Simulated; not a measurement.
# Simulated STM of Al(321), part 3 of 3

Aim: Tersoff-Hamann images and vacuum spectra of Al(321).

Plane-wave DFT, r2SCAN, built-in PAW (the session's first sound run).

So far, work function, upper face (eV): step 2 (relaxing the slab) 4.27; step 3 (band densities for the images) 4.28.

### 5. Varying the input: efield.amplitude = -0.2

Level of this step: plane-wave DFT, r2SCAN, built-in PAW; Tersoff-Hamann images.

Another changed input: it repeats the earlier run that gave the images with efield.amplitude to -0.2; its output block differs too.

Contents of input.yaml:

```yaml
crystal:
  lattice:
    - [4.96021673, 0.0, 0.0]
    - [-1.65340558, 6.18647719, 0.0]
    - [0.0, 0.0, 25.659264238]
  atoms:
    - { symbol: Al, position: [0.28571429, 0.35714286, 0.3312643699] }
    - { symbol: Al, position: [0.71428571, 0.14285714, 0.3523563237] }
    - { symbol: Al, position: [0.14285714, 0.92857143, 0.3734482774] }
    - { symbol: Al, position: [0.57142857, 0.71428571, 0.3945402312] }
    - { symbol: Al, position: [0.0, 0.5, 0.415632185] }
    - { symbol: Al, position: [0.4245601444, 0.2849001564, 0.4346787701] }
    - { symbol: Al, position: [0.8522745052, 0.0658953334, 0.4561348444] }
    - { symbol: Al, position: [0.280592609, 0.8510069705, 0.4773366413] }
    - { symbol: Al, position: [0.7057707879, 0.6326339058, 0.4982601411] }
    - { symbol: Al, position: [0.1321460152, 0.4189933611, 0.517223723] }
    - { symbol: Al, position: [0.5624947215, 0.2027451722, 0.5372067942] }
    - { symbol: Al, position: [-0.0131697084, -0.0174029102, 0.5577310938] }
    - { symbol: Al, position: [0.4137929471, 0.7635058184, 0.581506312] }
    - { symbol: Al, position: [0.8414956825, 0.5539590941, 0.6045140127] }
    - { symbol: Al, position: [0.2693466826, 0.3394799944, 0.6183284618] }
    - { symbol: Al, position: [0.6926746956, 0.118387506, 0.6399812878] }
    - { symbol: Al, position: [0.1248828162, 0.9239021127, 0.6584392633] }
kpoints:
  mp_grid: { grid: [12, 10, 1] }
hamiltonian:
  xc: r2scan
scf:
  occupations: { method: fermi_dirac, width: 0.05 }
  convergence: { dr2_threshold: 1.0e-09 }
  n_extra_bands: 33
efield:
  axis: 3
  dipole_correction: true
  ramp_position: 0.97
  ramp_width: 0.06
  amplitude: -0.2
output:
  band_densities: [{ e_range: [-1.0, 0] }, { e_range: [0, 1.0] }]
  write_potential: true
  write_density: true
  volumetric_format: npy
```

The run is started by

```bash
dft run input.yaml --threads 2 --pin off --max-ram 3072MiB --backend cpu --events-out ev --progress --plain --runs-dir out
```

Numbers of over 12 decimals in the logs are rounded to 6 here.

The program printed:

```text
[...]
Crystal: 17 atoms, lattice volume = 787.387 Å³
Basis set: ecut = 500 eV, 19955 PW (Γ), exchange–correlation on 160×192×768 points (64 copies of the dense FFT grid, shifted against one another)
Bands: 59, of which v1, the nominal top of the filled ones, is band 26 counted from 1 (25 counted from 0)
Symmetry: 1 space group operations
[...]
k-points: 62 of 120 (time reversal used)
[...]
SCF iter   1: F=—  HF=-9183.857710 eV  |F-HF|=—  |Δ(HF+E_count)|=         —  Δρ=8.57e-3  dr2=3.57e1  dr2_τ=6.79e-2  ethr=1.77e-3  p=-0.002 e·Å  D=-4.96e-4 V/Å  ΔV_dip=0.01 eV  dr2_dipole=1.94e1  V_vac-E_F(+/−)=1.63/6.34 eV  ⟨swp⟩=7.3  Hψ=20150  notcnv=0  defer=1075
[...]
SCF iter  10: F=-9182.694398 eV  HF=-9182.694398 eV  |F-HF|=4.37e-11  |Δ(HF+E_count)|=   1.42e-9  Δρ=9.48e-8  dr2=2.06e-10  dr2_τ=7.35e-13  ethr=1.96e-12  p=-0.367 e·Å  D=-8.43e-2 V/Å  ΔV_dip=2.16 eV  dr2_dipole=5.79e-11  V_vac-E_F(+/−)=2.94/5.50 eV  ⟨swp⟩=25.1  Hψ=29183  notcnv=0
SCF 1 converged in 10 iterations: F = -9182.694398 eV  dr2 = 2.06e-10
[...]
SCF converged after 10 iterations
Free energy (F): -9182.694398 eV
[...]
Internal energy: -9182.643761 eV  (E = F + TS)
E sigma→0 (E₀):  -9182.669080 eV
Entropy (-TS):   -0.050637 eV (-2.979 meV/atom)
Fermi energy:    0.128800 eV
Dipole field:    D = -0.084305 V/Å  (p = -0.366843 e·Å, saw-weighted, corrected)
Work function:   not extracted (applied field tilts the vacuum); planar V_es + V_field profile in the machine report
[...]
--- Band table (eV; the first three rows and the last of 62) ---
  k-point 0: bands = [... 22 lower, -1.0600, -0.8396, -0.3008, -0.0097, 0.5383, 0.9224, 1.0322, 1.1454, ... 29 higher]
  k-point 1: bands = [... 22 lower, -1.0257, -0.7885, -0.4365, 0.2493, 0.3871, 0.6825, 0.8149, 1.0342, ... 29 higher]
  k-point 2: bands = [... 22 lower, -1.0522, -0.6332, -0.3220, -0.1399, 0.3594, 0.4066, 0.7377, 0.9674, ... 29 higher]
  k-point 61: bands = [... 22 lower, -0.4060, 0.3014, 0.7312, 0.8624, 1.0305, 1.0873, 1.2613, 1.4419, ... 29 higher]
--- Band densities, each state counted as filled ---
  window                                       electrons  max residual (eV)  cut levels
  e_range: [-1, 0]                              7.283333             8.1e-6           0
  e_range: [0, 1]                               7.316667             4.4e-4           0
```

Elapsed: 2.2 min, on 2 threads of AMD EPYC 9R45, shared host; peak memory 2.7 GiB; 4.5 min of CPU time.

Numbers from this step:

```
energy at zero smearing : -9182.6691 eV
dipole along the normal : -0.3668 e·Å
decay constant at -1 V  : 1.130 Å⁻¹
decay constant at +1 V  : 0.9990 Å⁻¹
```

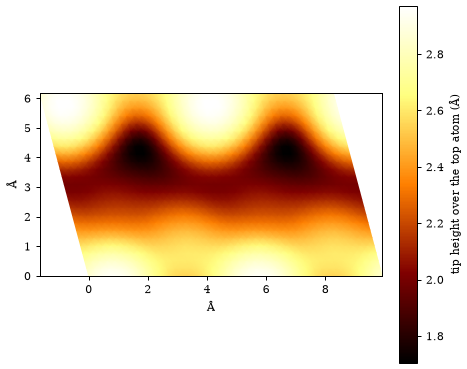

Tip height over the top atom over a1 and a2. Constant current at the density 7.013e-04 e/Å^3, sample bias +1 V. The cell is repeated, with its origin at the lower left corner.

```tsv
quantity	this run	earlier run	difference
dipole along the normal (e·Å)	-0.3668	0.002657	-0.37
decay constant at -1 V (Å⁻¹)	1.130	1.211	-0.081
decay constant at +1 V (Å⁻¹)	0.9990	1.093	-0.094
corrugation at +1 V, setpoint from 2.5 Å (Å)	1.287	1.247	0.040
```

The applied field differs between the two, so the dipoles differ in any case.

Besides the dipole, what moves beyond 0.01 in its unit (for the dipole 0.5 % and 5e-5 e·Å, for corrugations under 0.1 Å a tenth of their size): decay constant at +1 V (-0.0943 Å⁻¹), decay constant at -1 V (-0.0807 Å⁻¹) and corrugation at +1 V, setpoint from 2.5 Å (+0.04 Å).

### 6. Summary of results

```yaml
work_function: 4.28 eV
filled_states_sample_bias_minus_0p3_v_setpoint_the_mean_density_at_4_a: corrugation 0.90 Å, highest over Al
filled_states_sample_bias_minus_1_v_setpoint_the_mean_density_at_2p5_a: corrugation 1.5 Å, highest over Al
filled_states_sample_bias_minus_1_v_setpoint_the_mean_density_at_4_a: corrugation 0.90 Å, highest over Al
filled_states_sample_bias_minus_2_v_setpoint_the_mean_density_at_2p5_a: corrugation 1.4 Å, highest over Al
filled_states_sample_bias_minus_2_v_setpoint_the_mean_density_at_4_a: corrugation 0.92 Å, highest over Al
empty_states_sample_bias_plus_0p3_v_setpoint_the_mean_density_at_2p5_a: corrugation 1.4 Å, highest over Al
empty_states_sample_bias_plus_0p3_v_setpoint_the_mean_density_at_4_a: corrugation 0.79 Å, highest over Al
empty_states_sample_bias_plus_1_v_setpoint_the_mean_density_at_2p5_a: corrugation 1.2 Å, highest over Al
empty_states_sample_bias_plus_1_v_setpoint_the_mean_density_at_4_a: corrugation 0.75 Å, highest over Al
empty_states_sample_bias_plus_2_v_setpoint_the_mean_density_at_2p5_a: corrugation 1.2 Å, highest over Al
empty_states_sample_bias_plus_2_v_setpoint_the_mean_density_at_4_a: corrugation 0.78 Å, highest over Al
```

The bright spots lie over Al in the filled states and over Al in the empty states, with corrugations from 0.75 to 1.5 Å. Between 3 and 5 Å the density falls as exp(−2κz) with κ from 0.99 to 1.24 Å⁻¹, so the current drops by a factor of 7.2 to 12 per ångström. On this stepped face the corrugation is mostly the profile of the step. The Tersoff-Hamann model takes an s-wave tip and leaves out forces between tip and sample. Images nearer than 3 Å are at the edge of what it can describe. The in-plane cell was held at the value typed in, not relaxed.

[Logs are printed without paths, hosts, clocks, repeated set-up lines and the standing remarks that a program may print on its own settings, such as how far it seeks lower states.]

[Hosts, paths, dates, database ids (printed as entryN), source tags and the programs' standing remarks are cut or masked in the printed files.]
